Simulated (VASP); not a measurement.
# A VASP study of ZnSb (r2SCAN): structure first, properties next, part 3 of 6

What structure and properties does r2SCAN give ZnSb, and how near are they to the measured ones? Left out of this account: 1 further run (phonons: its modes failed a check). The start is a cell from a database of measured crystal structures.

VASP 6.6.1; r2SCAN; plane waves and PAW (Zn, Sb).

So far, gap on the k-mesh (eV): step 2 (full relaxation (r2SCAN)) 0.470.

## 4. Band structure (r2SCAN)

Levels along the symmetry lines show where the bands peak and cross; KPOINTS_OPT computes them in the converged potential.

The input, INCAR:

```
SYSTEM = ZnSb
PREC = Accurate
ENCUT = 400
EDIFF = 1E-06
NELM = 100
ISMEAR = 0
SIGMA = 0.05
LREAL = .FALSE.
ALGO = Normal
METAGGA = R2SCAN
LASPH = .TRUE.
NBANDS = 104
LORBIT = 11
LWAVE = .FALSE.
LCHARG = .FALSE.
KPAR = 4
NCORE = 2
```

The input, POSCAR:

```
ZnSb
1.0
    6.2166224712      0.0000000000      0.0000000000
    0.0000000000      7.7367011607      0.0000000000
    0.0000000000      0.0000000000      8.1178643578
Zn Sb
8 8
Direct
    0.4635922419      0.1047146190      0.8715094253
    0.0364077581      0.8952853810      0.3715094253
    0.9635922419      0.3952853810      0.1284905747
    0.5364077581      0.6047146190      0.6284905747
    0.5364077581      0.8952853810      0.1284905747
    0.9635922419      0.1047146190      0.6284905747
    0.0364077581      0.6047146190      0.8715094253
    0.4635922419      0.3952853810      0.3715094253
    0.1423131241      0.0838419336      0.1082418470
    0.3576868759      0.9161580664      0.6082418470
    0.6423131241      0.4161580664      0.8917581530
    0.8576868759      0.5838419336      0.3917581530
    0.8576868759      0.9161580664      0.8917581530
    0.6423131241      0.0838419336      0.3917581530
    0.3576868759      0.5838419336      0.1082418470
    0.1423131241      0.4161580664      0.6082418470
```

The input, KPOINTS:

```
Automatic mesh
0
Gamma
4 3 3
0 0 0
```

The input, KPOINTS_OPT:

```
Line mode
12
Line-mode
Reciprocal
  0.00000000   0.00000000   0.00000000 GAMMA
  0.50000000   0.00000000   0.00000000 X

  0.50000000   0.00000000   0.00000000 X
  0.50000000   0.50000000   0.00000000 S

  0.50000000   0.50000000   0.00000000 S
  0.00000000   0.50000000   0.00000000 Y

  0.00000000   0.50000000   0.00000000 Y
  0.00000000   0.00000000   0.00000000 GAMMA

  0.00000000   0.00000000   0.00000000 GAMMA
  0.00000000   0.00000000   0.50000000 Z

  0.00000000   0.00000000   0.50000000 Z
  0.50000000   0.00000000   0.50000000 U

  0.50000000   0.00000000   0.50000000 U
  0.50000000   0.50000000   0.50000000 R

  0.50000000   0.50000000   0.50000000 R
  0.00000000   0.50000000   0.50000000 T

  0.00000000   0.50000000   0.50000000 T
  0.00000000   0.00000000   0.50000000 Z

  0.00000000   0.50000000   0.00000000 Y
  0.00000000   0.50000000   0.50000000 T

  0.50000000   0.00000000   0.50000000 U
  0.50000000   0.00000000   0.00000000 X

  0.50000000   0.50000000   0.00000000 S
  0.50000000   0.50000000   0.50000000 R
```

The projector-augmented-wave data sets are Zn and Sb (PBE family, release 64).

The run is started by

```sh
$ mpirun -np 8 vasp_std
```

What it wrote:

```text
[banner, memory and clock lines left out]
running    8 mpi-ranks, on    1 nodes
 distrk:  each k-point on    2 cores,    4 groups
 distr:  one band on    2 cores,    1 groups

 POSCAR found type information on POSCAR ZnSb
 POSCAR found :  2 types and      16 ions
 [... a notice as in an earlier step ...]

 LDA part: xc-table for (None), standard interpolation
 POSCAR, INCAR and KPOINTS ok, starting setup
 FFT: planning ... GRIDC
 FFT: planning ... GRID_SOFT
 FFT: planning ... GRID
 WAVECAR not read
 entering main loop
       N       E                     dE             d eps       ncg     rms          rms(c)
DAV:   1     0.636858319985E+03    0.63686E+03   -0.48613E+04  2496   0.121E+03
DAV:   2    -0.183858596457E+03   -0.82072E+03   -0.77742E+03  2520   0.311E+02
DAV:   3    -0.290622920511E+03   -0.10676E+03   -0.10332E+03  2736   0.116E+02
DAV:   4    -0.294953449423E+03   -0.43305E+01   -0.42959E+01  2824   0.240E+01
DAV:   6    -0.277882672954E+03    0.17117E+02   -0.10094E+01  3152   0.273E+01    0.937E+00
DAV:   7    -0.277739522862E+03    0.14315E+00   -0.10791E+00  2992   0.683E+00    0.594E+00
DAV:   8    -0.277840400499E+03   -0.10088E+00   -0.53625E-01  2864   0.422E+00    0.130E+00
DAV:   9    -0.277827208282E+03    0.13192E-01   -0.12794E-01  2968   0.305E+00    0.300E-01
DAV:  10    -0.277828461601E+03   -0.12533E-02   -0.90249E-03  2680   0.355E-01    0.188E-01
DAV:  11    -0.277828045788E+03    0.41581E-03   -0.17128E-03  3192   0.318E-01    0.445E-02
DAV:  12    -0.277828083511E+03   -0.37724E-04   -0.35018E-04  2704   0.748E-02    0.325E-02
DAV:  13    -0.277827947452E+03    0.13606E-03   -0.72983E-05  3000   0.756E-02    0.172E-02
DAV:  14    -0.277827941424E+03    0.60279E-05   -0.13032E-05  2648   0.143E-02    0.970E-03
DAV:  15    -0.277827949538E+03   -0.81140E-05   -0.13630E-06  1672   0.829E-03    0.283E-03
DAV:  16    -0.277827954576E+03   -0.50381E-05   -0.70060E-07  1472   0.287E-03    0.774E-04
DAV:  17    -0.277827954055E+03    0.52147E-06   -0.54085E-08  1488   0.828E-04
   1 F= -.27782795E+03 E0= -.27782795E+03  d E =-.922764E-12
 Start KPOINTS_OPT (optional k-point list driver)
k-point batch [1-12\144]
       N       E                     dE             ncg
DAV:   1     0.851614312968E+04   -0.40782E+04     2496
DAV:   2    -0.142845104619E+04   -0.99446E+04     2520
DAV:   3    -0.274627436296E+04   -0.13178E+04     2736
DAV:   4    -0.280096831797E+04   -0.54694E+02     2792
DAV:   5    -0.280152106430E+04   -0.55275E+00     2760
DAV:   6    -0.280152995272E+04   -0.88884E-02     2784
DAV:   7    -0.280153015473E+04   -0.20201E-03     2800
DAV:   8    -0.280153015989E+04   -0.51672E-05     2448
DAV:   9    -0.280153016013E+04   -0.23201E-06     1784
[...]
k-point batch [133-144\144]
       N       E                     dE             ncg
DAV:   1     0.846371729993E+04   -0.21617E+05     2496
DAV:   2    -0.143469234144E+04   -0.98984E+04     2496
DAV:   3    -0.275121113327E+04   -0.13165E+04     2720
DAV:   4    -0.280494116779E+04   -0.53730E+02     2864
DAV:   5    -0.280549048219E+04   -0.54931E+00     2816
DAV:   6    -0.280549929124E+04   -0.88090E-02     2760
DAV:   7    -0.280549949764E+04   -0.20640E-03     2872
DAV:   8    -0.280549950244E+04   -0.47945E-05     2504
DAV:   9    -0.280549950263E+04   -0.19098E-06     1872
```

Wall time 16 min (8 MPI ranks of Intel Xeon Platinum 8375C at 2.90GHz (Ice Lake), shared host); peak memory 3.7 GiB.

Parts of OUTCAR (step 4):

```text
 Found     12 irreducible k-points:

   k-points           NKPTS =     12   k-points in BZ     NKDIM =     12   number of bands    NBANDS=    104

   NELECT =     136.0000    total number of electrons

 E-fermi :   5.0677

  Total       -0.0258215     -0.0327133     -0.0194201      0.0000000      0.0000000      0.0000000
  in kB       -0.1059597     -0.1342403     -0.0796913      0.0000000      0.0000000      0.0000000
  external PRESSURE =      -0.1066304 kB  Pullay stress =       0.0000000 kB

 POSITION                                       TOTAL-FORCE (eV/Angst)
 -----------------------------------------------------------------------------------
      2.88198      0.81015      7.07480         0.005063     -0.006897     -0.002857
      0.22633      6.92656      3.01586        -0.005063      0.006897     -0.002857
      5.99029      3.05820      1.04307         0.005063      0.006897      0.002857
      3.33464      4.67850      5.10200        -0.005063     -0.006897      0.002857
      3.33464      6.92656      1.04307        -0.005063      0.006897      0.002857
      5.99029      0.81015      5.10200         0.005063     -0.006897      0.002857
      0.22633      4.67850      7.07480        -0.005063     -0.006897     -0.002857
      2.88198      3.05820      3.01586         0.005063      0.006897     -0.002857
      0.88471      0.64866      0.87869         0.000902     -0.001225     -0.000639
      2.22360      7.08804      4.93762        -0.000902      0.001225     -0.000639
      3.99302      3.21969      7.23917         0.000902      0.001225      0.000639
      5.33192      4.51701      3.18024        -0.000902     -0.001225      0.000639
      5.33192      7.08804      7.23917        -0.000902      0.001225      0.000639
      3.99302      0.64866      3.18024         0.000902     -0.001225      0.000639
      2.22360      4.51701      0.87869        -0.000902     -0.001225     -0.000639
      0.88471      3.21969      4.93762         0.000902      0.001225     -0.000639
 -----------------------------------------------------------------------------------
    total drift:                               -0.000000      0.000000      0.000000

  FREE ENERGIE OF THE ION-ELECTRON SYSTEM (eV)
  ---------------------------------------------------
  free  energy   TOTEN  =      -277.8279540547 eV

  energy  without entropy=     -277.8279540547  energy(sigma->0) =     -277.82795405

[... 15 parts as in an earlier step ...]

[... 1 further part left out ...]
```

Spin-orbit coupling is off here; with elements this heavy it splits and shifts levels by tenths of an eV or more.

This step gave:

```
electronic steps                  : 17
bands                             : 104
Fermi energy                      : 5.068 eV
pressure                          : -0.01066 GPa
least gap on mesh and path        : 0.3431 eV
least direct gap on mesh and path : 0.6629 eV
valence top at k                  : 0.4091, 0, 0
conduction bottom at k            : 0, 0, 0.3636
least direct gap at k             : 0.4545, 0, 0
```

The electronic bands at the labelled points (eV, zero at the valence-band top; v1 is the highest filled band, c1 the lowest empty one):

```
    point     v4     v3     v2     v1    c1    c2    c3    c4
        Γ  -1.62  -1.19  -0.96  -0.91  0.71  1.34  1.59  1.91
        X  -0.64  -0.64  -0.09  -0.09  0.61  0.61  1.56  1.56
        S  -0.81  -0.81  -0.81  -0.81  1.13  1.13  1.13  1.13
        Y  -1.60  -1.60  -1.20  -1.20  0.55  0.55  1.91  1.91
        Γ  -1.62  -1.19  -0.96  -0.91  0.71  1.34  1.59  1.91
        Z  -1.65  -1.65  -0.74  -0.74  0.61  0.61  0.68  0.68
        U  -1.02  -1.02  -1.02  -1.02  1.30  1.30  1.30  1.30
        R  -1.19  -1.19  -1.19  -1.19  0.83  0.83  0.83  0.83
        T  -1.26  -1.26  -1.26  -1.26  0.79  0.79  0.79  0.79
        Z  -1.65  -1.65  -0.74  -0.74  0.61  0.61  0.68  0.68
jump to Y  -1.60  -1.60  -1.20  -1.20  0.55  0.55  1.91  1.91
        T  -1.26  -1.26  -1.26  -1.26  0.79  0.79  0.79  0.79
jump to U  -1.02  -1.02  -1.02  -1.02  1.30  1.30  1.30  1.30
        X  -0.64  -0.64  -0.09  -0.09  0.61  0.61  1.56  1.56
jump to S  -0.81  -0.81  -0.81  -0.81  1.13  1.13  1.13  1.13
        R  -1.19  -1.19  -1.19  -1.19  0.83  0.83  0.83  0.83
```

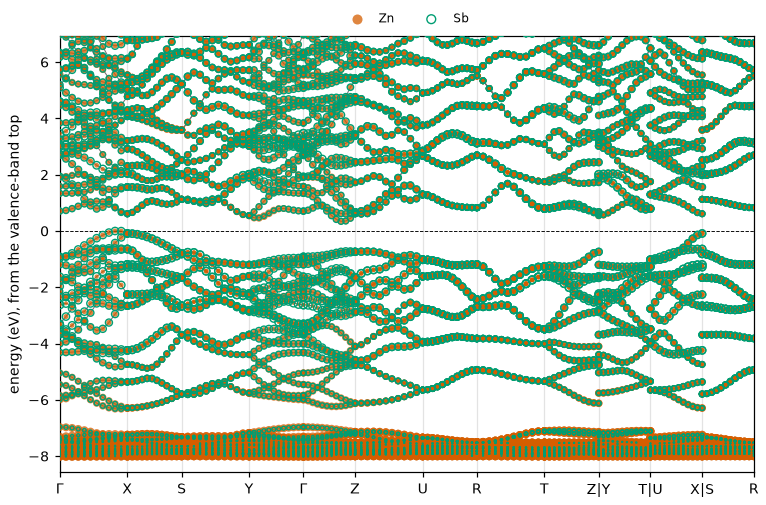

Electronic bands along the path; dots are coloured as in the legend, and their area grows with the weight.

The path lowers the gap by 0.13 eV against the mesh alone, so a band edge lies off the mesh.

## 5. Density of states (r2SCAN)

A density of states needs more k-points than a total energy; ISMEAR = -5 takes tetrahedra, and LORBIT projects the states on the PAW spheres. The mesh is finer than in the run before.

INCAR, as its differences from that of step 4:

```diff
@@ -5,3 +5,3 @@
 NELM = 100
-ISMEAR = 0
+ISMEAR = -5
 SIGMA = 0.05
@@ -15,3 +15,3 @@
 LCHARG = .FALSE.
-KPAR = 4
-NCORE = 2
+KPAR = 8
+NEDOS = 2001
```

POSCAR is that of step 4.

The input, KPOINTS:

```
Automatic mesh
0
Gamma
6 5 4
0 0 0
```

The run is started by

```sh
$ mpirun -np 8 vasp_std
```

What it wrote:

```text
[banner, memory and clock lines left out]
running    8 mpi-ranks, on    1 nodes
 distrk:  each k-point on    1 cores,    8 groups
 distr:  one band on    1 cores,    1 groups

 POSCAR found type information on POSCAR ZnSb
 POSCAR found :  2 types and      16 ions
|                                                                             |
|           W    W    AA    RRRRR   N    N  II  N    N   GGGG   !!!           |
|           W    W   A  A   R    R  NN   N  II  NN   N  G    G  !!!           |
|           W    W  A    A  R    R  N N  N  II  N N  N  G       !!!           |
|           W WW W  AAAAAA  RRRRR   N  N N  II  N  N N  G  GGG   !            |
|           WW  WW  A    A  R   R   N   NN  II  N   NN  G    G                |
|           W    W  A    A  R    R  N    N  II  N    N   GGGG   !!!           |
|                                                                             |
|     For optimal performance we recommend to set                             |
|       NCORE = 2 up to number-of-cores-per-socket                            |
|     NCORE specifies how many cores store one orbital (NPAR=cpu/NCORE).      |
|     This setting can greatly improve the performance of VASP for DFT.       |
|     The default, NCORE=1 might be grossly inefficient on modern             |
|     multi-core architectures or massively parallel machines. Do your        |
|     Unfortunately you need to use the default for GW and RPA                |
|     calculations (for HF NCORE is supported but not extensively tested      |
|     yet).                                                                   |
|                                                                             |

 [... a notice as in an earlier step ...]

 LDA part: xc-table for (None), standard interpolation
 POSCAR, INCAR and KPOINTS ok, starting setup
 FFT: planning ... GRIDC
 FFT: planning ... GRID_SOFT
 FFT: planning ... GRID
 WAVECAR not read
 entering main loop
       N       E                     dE             d eps       ncg     rms          rms(c)
DAV:   1     0.643225338359E+03    0.64323E+03   -0.48482E+04  7488   0.122E+03
DAV:   2    -0.182559956744E+03   -0.82579E+03   -0.78213E+03  7536   0.311E+02
DAV:   3    -0.290620973898E+03   -0.10806E+03   -0.10454E+03  8216   0.116E+02
DAV:   4    -0.295010370174E+03   -0.43894E+01   -0.43543E+01  8512   0.240E+01
DAV:   5    -0.295057174867E+03   -0.46805E-01   -0.46794E-01  8392   0.240E+00    0.961E+00
DAV:   6    -0.277935750555E+03    0.17121E+02   -0.10083E+01  9472   0.273E+01    0.935E+00
DAV:   7    -0.277793353987E+03    0.14240E+00   -0.10729E+00  8952   0.682E+00    0.593E+00
DAV:   8    -0.277893739758E+03   -0.10039E+00   -0.53529E-01  8504   0.422E+00    0.130E+00
DAV:   9    -0.277880411930E+03    0.13328E-01   -0.12829E-01  8856   0.306E+00    0.298E-01
DAV:  10    -0.277881662640E+03   -0.12507E-02   -0.90297E-03  8016   0.355E-01    0.188E-01
DAV:  11    -0.277881251782E+03    0.41086E-03   -0.17097E-03  9344   0.316E-01    0.448E-02
DAV:  12    -0.277881291364E+03   -0.39582E-04   -0.35182E-04  8128   0.768E-02    0.334E-02
DAV:  13    -0.277881153883E+03    0.13748E-03   -0.75117E-05  9064   0.771E-02    0.178E-02
DAV:  14    -0.277881146743E+03    0.71396E-05   -0.14159E-05  8016   0.149E-02    0.995E-03
DAV:  15    -0.277881155210E+03   -0.84670E-05   -0.15372E-06  5104   0.947E-03    0.293E-03
DAV:  16    -0.277881160375E+03   -0.51645E-05   -0.75137E-07  4408   0.287E-03    0.801E-04
DAV:  17    -0.277881159826E+03    0.54875E-06   -0.62173E-08  4392   0.959E-04
   1 F= -.27788116E+03 E0= -.27788116E+03  d E =0.000000E+00
```

The job ended after 9.6 min (8 MPI ranks; peak memory 6.7 GiB; 77 min of CPU time).

Parts of OUTCAR (step 5):

```text
   k-points           NKPTS =     36   k-points in BZ     NKDIM =     36   number of bands    NBANDS=    104

   NELECT =     136.0000    total number of electrons

 E-fermi :   4.8386

 k-point     1 :       0.0000    0.0000    0.0000
  band No.  band energies     occupation
    ...
     64       3.1406      2.00000
     65       3.2913      2.00000
     66       3.7277      2.00000
     67       3.9556      2.00000
     68       4.0057      2.00000
     69       5.6233      0.00000
     70       6.2554      0.00000
     71       6.5049      0.00000
     72       6.8299      0.00000
     73       6.8467      0.00000
    ...

  Total        0.0802976     -0.1536239      0.0241224     -0.0000000      0.0000000      0.0000000
  in kB        0.3295043     -0.6304014      0.0989872     -0.0000000      0.0000000      0.0000000
  external PRESSURE =      -0.0673033 kB  Pullay stress =       0.0000000 kB

 POSITION                                       TOTAL-FORCE (eV/Angst)
 -----------------------------------------------------------------------------------
      2.88198      0.81015      7.07480         0.006651     -0.014117     -0.004615
      0.22633      6.92656      3.01586        -0.006651      0.014117     -0.004615
      5.99029      3.05820      1.04307         0.006651      0.014117      0.004615
      3.33464      4.67850      5.10200        -0.006651     -0.014117      0.004615
      3.33464      6.92656      1.04307        -0.006651      0.014117      0.004615
      5.99029      0.81015      5.10200         0.006651     -0.014117      0.004615
      0.22633      4.67850      7.07480        -0.006651     -0.014117     -0.004615
      2.88198      3.05820      3.01586         0.006651      0.014117     -0.004615
      0.88471      0.64866      0.87869         0.008591     -0.014270      0.003682
      2.22360      7.08804      4.93762        -0.008591      0.014270      0.003682
      3.99302      3.21969      7.23917         0.008591      0.014270     -0.003682
      5.33192      4.51701      3.18024        -0.008591     -0.014270     -0.003682
      5.33192      7.08804      7.23917        -0.008591      0.014270     -0.003682
      3.99302      0.64866      3.18024         0.008591     -0.014270     -0.003682
      2.22360      4.51701      0.87869        -0.008591     -0.014270      0.003682
      0.88471      3.21969      4.93762         0.008591      0.014270      0.003682
 -----------------------------------------------------------------------------------
    total drift:                               -0.000000      0.000000      0.000000

  FREE ENERGIE OF THE ION-ELECTRON SYSTEM (eV)
  ---------------------------------------------------
  free  energy   TOTEN  =      -277.8811598262 eV

  energy  without entropy=     -277.8811598262  energy(sigma->0) =     -277.88115983

[... 7 parts as in an earlier step ...]

[... 9 further parts left out ...]
```

This step gave:

```
irreducible k points           : 36
free energy (TOTEN)            : -277.8812 eV
Fermi energy                   : 4.839 eV
pressure                       : -0.006730 GPa
valence top at k               : 0.5, 0, 0
conduction bottom at k         : 0, 0.4, 0
least direct gap at k          : 0.5, 0, 0
gap on the k-mesh              : 0.5615 eV
least direct gap on the k-mesh : 0.7003 eV
```

The density of states has structure finer than the step of the table below, so its rows give means over 1 eV, whole bins alone (the curve runs from -12.0 to 1.98 eV). Peaks (eV: height): total -7.6: 191; Sb p -2.1: 3.20, -1.8: 3.47, -1.4: 3.47, -1.1: 3.88; Zn d -7.6: 182; Sb s -10.9: 7.64, -9.6: 6.38, -9.3: 7.45, -7.2: 2.16.

States under -12.0 eV and over 2.0 eV are left out. The density of states by energy, zero at the valence-band top; means over each step; values in states/eV/cell:

```
energy (eV)  total    Sb p    Zn d     Sb s
        -11   6.72  0.0812   0.260     3.24
        -10   2.21  0.0310   0.271    0.922
         -9   5.85  0.0687    1.11     2.40
         -8   59.9   0.415    56.4   0.0813
         -7   20.1  0.0990    18.0    0.656
         -6   2.97   0.422   0.265    0.133
         -5   5.67   0.899   0.394    0.340
         -4   6.45    1.33   0.281    0.258
         -3   6.63    1.68   0.258    0.157
         -2   9.74    2.79   0.346    0.180
         -1   8.28    2.54   0.326   0.0897
          0  0.269  0.0893  0.0134  0.00291
          1   5.83   0.796   0.153    0.452
```

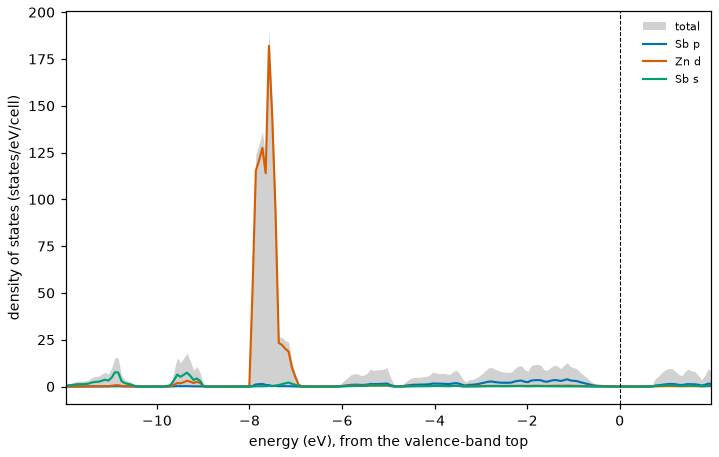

Density of states, plotted against energy.

The gap on this mesh is 0.56 eV, over the 0.34 eV of the band run, since this mesh misses a band edge. In the top eV of the valence band the largest shares in the PAW spheres are Sb p 31 %. The rest lies in smaller channels or between the spheres.

(Part 3 of 6 ends here.)

[Lines on the potential files, build, host, timing and source positions are cut from VASP's logs without a mark.]

[Logs are printed without paths, hosts, clocks, repeated set-up lines and the standing remarks that a program may print on its own settings, such as how far it seeks lower states.]

[Hosts, paths, dates, database ids (printed as entryN), source tags and the programs' standing remarks are cut or masked in the printed files.]

[A measured line is paired with the nearest computed mode of its activity, which favours agreement.]

[In band tables of VASP the shares of atoms and orbitals are scaled to a sum of 1 inside the atoms' spheres.]
